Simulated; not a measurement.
Single-point calculation of GeSb

- system: GeSb (slab, 4 atoms in the cell)
- method: DFT PBE+D3(BJ), scalar-relativistic, plane waves, PAW, PAW set soft_1, no spin polarisation

Figures and captions count atoms from 1; the log counts them from 0 in places.

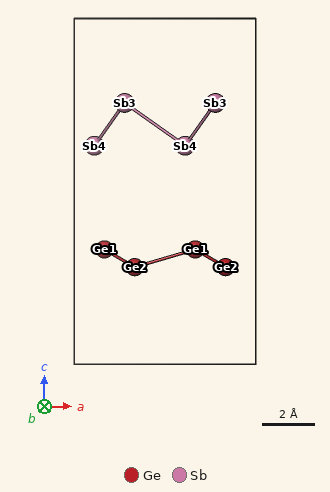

**Figure 1.** The structure as given in the input (ball-and-stick view of the 2 × 1 repeat of the cell, with the vacuum cut short, along the b axis; atoms are numbered from 1 in the order of the input). Near neighbours in the crystal (not all of them lie inside the picture): Ge has 3 Ge at 2.43 Å; Sb has 3 Sb at 2.86 Å.

Results in brief

- outcome: converged
- electrons treated: 58
- free energy: −21559.0057 eV
- work function, top face: 4.47 eV
- work function, bottom face: 4.52 eV
- Fermi energy: 0.647 eV
- gap on the k-point mesh: 0.02 eV
- work function (upper face): 4.47 eV
- largest force (length of the vector): 0.223 eV/Å
- hardware: 1 thread of Intel Xeon @ 2.90GHz (Ice Lake), 64 GiB of memory available, shared host
- wall time: 27 s
- peak memory: 0.66 GiB

Input file
```yaml
crystal:
  lattice:
    - [4.0457716196, 0.0, 0.0]
    - [-2.0228858098, 3.5037410005, 0.0]
    - [0.0, 0.0, 19.8342000257]
  atoms:
    - { symbol: Ge, position: [0.3333333333, 0.6666666667, 0.2613798898] }
    - { symbol: Ge, position: [0.6666666667, 0.3333333333, 0.2268808419] }
    - { symbol: Sb, position: [1.5555555556, 0.5555555556, 0.5462383162] }
    - { symbol: Sb, position: [1.2222222222, 0.8888888889, 0.4630517493] }
basis:
  ecutwfc: 420
kpoints:
  mp_grid: { grid: [9, 9, 1] }
hamiltonian:
  xc: pbe
  pseudopotentials: { kind: paw, paw: { folder: soft_1 } }
  dispersion: d3bj
scf:
  occupations: { method: gaussian, width: 0.1 }
output:
  forces: true
  eigenvalues: true
efield:
  axis: 3
  dipole_correction: true
  ramp_width: 0.04
```

Launch command:
```bash
dft run input.yaml --threads 1 --pin off --max-ram 3072MiB --backend cpu --events-out ev --progress --plain --runs-dir out
```

The program's output
```
Engine: dft, x86_64-unknown-linux-gnu
Pseudopotentials: kind: paw
Pseudopotential: Ge, paw, valence charge 14, recommended cutoff 420 eV (normal), [file]
Pseudopotential: Sb, paw, valence charge 15, recommended cutoff 420 eV (normal), [file]
Functional definition: PBE
  parameter kappa = 0.804
  parameter beta = 0.06672455060314922
  exchange = pbe_x(kappa = kappa, mu = beta*pi^2/3)
  correlation = pbe_c(beta = beta)
Crystal: 4 atoms, lattice volume = 281.156 Å³
Basis set: ecut = 420 eV, 5539 PW (Γ), exchange–correlation on 60×60×270 points (8 copies of the dense FFT grid, shifted against one another)
Bands: 35, of which v1, the nominal top of the filled ones, is band 29 counted from 1 (28 counted from 0)
Symmetry: 1 space group operations
Space group: P1 (ITA 1), of the structure as read, at distance tolerance 6.6e-5 Å
k-points: 41 of 81 (time reversal used)
Non-local potential: Ge, projectors of the file, l = 0: 2, l = 1: 2, l = 2: 3, l = 3: 1
Non-local potential: Sb, projectors of the file, l = 0: 2, l = 1: 2, l = 2: 2, l = 3: 1
PAW form: soft (Blöchl's): semilocal exchange-correlation on the pseudo side does not see the compensation charge
PAW one-centre angular grid: Ge, 590 points (default); XC on 64 Gauss nodes
PAW one-centre angular grid: Sb, 590 points (default); XC on 64 Gauss nodes
Initial wavefunctions: pseudopotential atomic-orbital guess
Functional: x = pbe(κ = 0.804, μ = 0.2195149727645171), c = pbe(β = 0.06672455060314922)
iter 1 solved again at ethr=1.41e-3 eV; its pass at ethr=3.10e-3 eV (dr2=8.19e-1 eV) is discarded
SCF iter   1: F=—  HF=-21559.157921 eV  |F-HF|=—  |Δ(HF+E_count)|=         —  Δρ=1.55e-2  dr2=8.22e-1  ethr=1.41e-3  p=-0.000 e·Å  D=-6.85e-7 V/Å  ΔV_dip=0.00 eV  dr2_dipole=4.10e-2  V_vac-E_F(+/−)=5.44/5.44 eV  ⟨swp⟩=1.0  Hψ=8187  notcnv=0
efield: sawtooth ramp at fractional position 0.8666 (placed from the atoms, in the widest stretch of the axis that holds none; the zero of the levels goes with the place), width 0.0400; the density the first Hamiltonian is built on has a dipole p = -0.000 e·Å; the dipole correction subtracts the counter field D = -6.85e-7 V/Å, which shifts the + side's vacuum level by +0.00 eV against the − side's; the planar-averaged density in the ramp window peaks in size at 8.5e-7 e/Å³
preconditioner: auto → LDOS  [insulator: Δε(μ)=0.174 eV  Ē_g=7.711 eV  σ=0.100 eV  W_gap=0.78  n_scr=54 (ndim 8)  ℏωp=9.4 eV  f_vac=0.492  D(μ)=0.38/eV (n_scr^D=2)  ε∞_Penn≈2.5  β→1.0]
SCF iter   2: F=—  HF=-21559.030706 eV  |F-HF|=—  |Δ(HF+E_count)|=   1.27e-1  Δρ=3.48e-3  dr2=1.09e-1  ethr=1.41e-3  p=0.023 e·Å  D=1.49e-2 V/Å  ΔV_dip=-0.30 eV  dr2_dipole=1.37e-2  V_vac-E_F(+/−)=3.99/4.28 eV  ⟨swp⟩=3.9  Hψ=3177  notcnv=0  defer=24
SCF iter   3: F=—  HF=-21559.101628 eV  |F-HF|=—  |Δ(HF+E_count)|=   7.09e-2  Δρ=4.85e-3  dr2=7.67e-1  ethr=1.88e-4  p=-0.052 e·Å  D=-3.35e-2 V/Å  ΔV_dip=0.67 eV  dr2_dipole=1.69e-1  V_vac-E_F(+/−)=5.23/4.56 eV  ⟨swp⟩=3.3  Hψ=3555  notcnv=0  defer=50  recentre
SCF iter   4: F=—  HF=-21559.006053 eV  |F-HF|=—  |Δ(HF+E_count)|=   9.56e-2  Δρ=1.04e-3  dr2=6.55e-3  ethr=1.88e-4  p=0.011 e·Å  D=6.86e-3 V/Å  ΔV_dip=-0.14 eV  dr2_dipole=1.56e-3  V_vac-E_F(+/−)=4.37/4.51 eV  ⟨swp⟩=3.3  Hψ=2869  notcnv=0  defer=50
SCF iter   5: F=—  HF=-21559.005775 eV  |F-HF|=—  |Δ(HF+E_count)|=   2.78e-4  Δρ=2.27e-4  dr2=3.74e-4  ethr=1.13e-5  p=0.003 e·Å  D=2.11e-3 V/Å  ΔV_dip=-0.04 eV  dr2_dipole=4.04e-7  V_vac-E_F(+/−)=4.47/4.52 eV  ⟨swp⟩=1.5  Hψ=1787  notcnv=0  defer=50
SCF iter   6: F=—  HF=-21559.005727 eV  |F-HF|=—  |Δ(HF+E_count)|=   4.78e-5  Δρ=6.94e-5  dr2=1.61e-5  ethr=6.45e-7  p=0.003 e·Å  D=1.86e-3 V/Å  ΔV_dip=-0.04 eV  dr2_dipole=7.41e-6  V_vac-E_F(+/−)=4.48/4.52 eV  ⟨swp⟩=2.0  Hψ=2345  notcnv=0  defer=50
SCF iter   7: F=—  HF=-21559.005744 eV  |F-HF|=—  |Δ(HF+E_count)|=   1.64e-5  Δρ=1.94e-5  dr2=3.46e-6  ethr=2.78e-8  p=0.004 e·Å  D=2.28e-3 V/Å  ΔV_dip=-0.05 eV  dr2_dipole=6.56e-7  V_vac-E_F(+/−)=4.47/4.52 eV  ⟨swp⟩=2.0  Hψ=1776  notcnv=0  defer=50
SCF iter   8: F=-21559.005744 eV  HF=-21559.005744 eV  |F-HF|=5.09e-8  |Δ(HF+E_count)|=   2.76e-7  Δρ=4.88e-6  dr2=7.52e-8  ethr=1.72e-10  p=0.004 e·Å  D=2.34e-3 V/Å  ΔV_dip=-0.05 eV  dr2_dipole=1.78e-8  V_vac-E_F(+/−)=4.47/4.52 eV  ⟨swp⟩=11.5  Hψ=7647  notcnv=0
SCF 1 converged in 8 iterations: F = -21559.005744 eV  dr2 = 7.52e-8
  greatest PAW one-centre occupation: 0.998 electrons in one spin orbital (limit 2), on the Ge atom at site 0 (counted from 0), in its partial waves of l = 2
SCF converged after 8 iterations
Free energy (F): -21559.005744 eV
Harris-Foulkes:  -21559.005744 eV  (|F-HF|=5.09e-8)
Internal energy: -21559.002941 eV  (E = F + TS)
E sigma→0 (E₀):  -21559.004342 eV
Entropy (-TS):   -0.002803 eV (-0.701 meV/atom)
Fermi energy:    0.647445 eV
Dipole field:    D = 0.002496 V/Å  (p = 0.003879 e·Å, saw-weighted, corrected)
Work function:   Φ+ = 4.4700 eV   Φ− = 4.5196 eV
Levels:          The Fermi level and band energies are counted from a zero that moves with the ramp; work functions are not
--- Per-component energies (eV) ---
  E_band       = -1112.035869
  E_kinetic    = 507.356913
  E_local      = -29130.593915  (includes V_loc(G=0)·N_el)
  E_nonlocal   = 1211.410227
  E_hartree    = 13948.856631
  E_xc         = -338.738349
  E_vxc        = -308.243260  (∫ρ·V_xc dr)
  E_paw        = -13109.735392  (= ΣΔE_a)
  E_vpaw       = -1289.690592  (= ΣTr[D̂ρ^β])
  E_aug_tail   = 0.000302  (compensation charges beyond the density's cutoff)
  E_efield     = 0.000005  (sawtooth field / dipole correction)
  E_vefield    = 0.022066  (∫n·V_field dr)
  E_ewald      = 5353.408086
  E_disp       = -0.967449  (pairwise vdW)
  E_smearing   = -0.002803  (= −TS)
  E_closure    = 0.000000  (closes the sum)
  Σ components = -21559.005744   (vs F -21559.005744, Δ=0.00e0)
--- Forces (eV/Å), atoms counted from 1 ---
  atom   1  Ge    -0.00727401     0.00007559     0.12660975
  atom   2  Ge     0.00218798     0.01073341     0.03407945
  atom   3  Sb    -0.00886775     0.00489570     0.06104760
  atom   4  Sb     0.01395505    -0.01570536    -0.22178675
  max |Σ_I F_I| component: 4.99e-5 eV/Å
--- Band table (eV; the first three rows and the last of 41) ---
  k-point 0: bands = ["-28.2524", "-28.2522", "-28.1724", "-28.1724", "-28.1324", "-28.0574", "-28.0574", "-28.0215", "-27.9724", "-27.9721", "-23.8347", "-23.8337", "-23.7873", "-23.7864", "-23.7854", "-23.7173", "-23.6076", "-23.6067", "-23.5726", "-23.5717", "-11.1398", "-10.5651", "-6.0892", "-2.8961", "-0.3881", "0.2041", "0.2064", "0.4631", "0.4647", "1.1693", "2.1420", "3.2493", "3.2595", "3.4296", "4.5188"]
  k-point 1: bands = ["-28.2512", "-28.2456", "-28.1716", "-28.1681", "-28.1302", "-28.0603", "-28.0578", "-28.0231", "-27.9804", "-27.9725", "-23.8402", "-23.8392", "-23.7986", "-23.7800", "-23.7700", "-23.7099", "-23.6206", "-23.6197", "-23.5637", "-23.5598", "-11.0016", "-10.4311", "-6.0683", "-3.0217", "-1.0561", "-0.6700", "-0.2499", "-0.0557", "0.1585", "2.3249", "2.5514", "3.1001", "3.5323", "3.7379", "4.4455"]
  k-point 2: bands = ["-28.2486", "-28.2265", "-28.1700", "-28.1563", "-28.1230", "-28.0687", "-28.0599", "-28.0279", "-28.0023", "-27.9736", "-23.8496", "-23.8469", "-23.8106", "-23.7678", "-23.7554", "-23.6904", "-23.6417", "-23.6394", "-23.5551", "-23.5409", "-10.5952", "-10.0352", "-6.1187", "-3.9213", "-2.1437", "-1.5028", "-0.5819", "-0.4118", "-0.1976", "1.8453", "2.5349", "3.1544", "3.9095", "4.1790", "5.1093"]
  k-point 40: bands = ["-28.2444", "-28.1845", "-28.1577", "-28.1326", "-28.1024", "-28.0943", "-28.0680", "-28.0573", "-28.0319", "-27.9764", "-23.8613", "-23.8484", "-23.8307", "-23.7575", "-23.7332", "-23.6727", "-23.6620", "-23.6471", "-23.5693", "-23.5087", "-9.4928", "-8.9411", "-6.9859", "-6.0538", "-2.7999", "-1.8098", "-1.7018", "-0.8901", "-0.5209", "1.7933", "2.2652", "3.1487", "3.3016", "3.8098", "5.6102"]
```

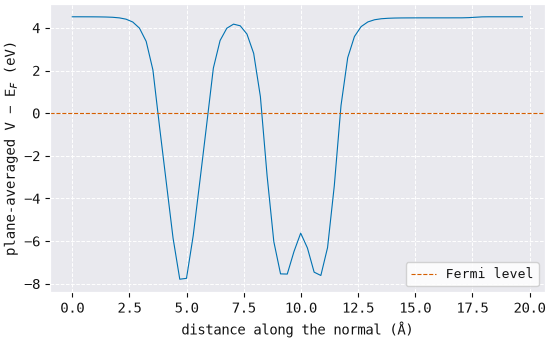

**Figure 2.** Plane average of the electrostatic potential energy of an electron across the cell, from the Fermi level. The vacuum level lies 4.47 eV above the Fermi level on the upper side and 4.52 eV on the lower.

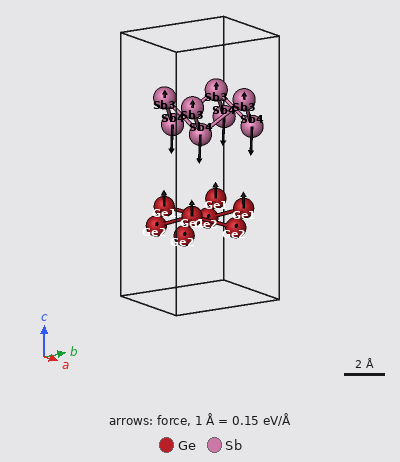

**Figure 3.** Forces on the atoms as black arrows (ball-and-stick view of the 2 × 2 repeat of the cell, with the vacuum cut short, seen slightly off an axis; atoms are numbered from 1 in the order of the input). The largest act on Sb4 (0.22 eV/Å); Ge1 (0.13 eV/Å). The geometry is not a stationary point of this energy.
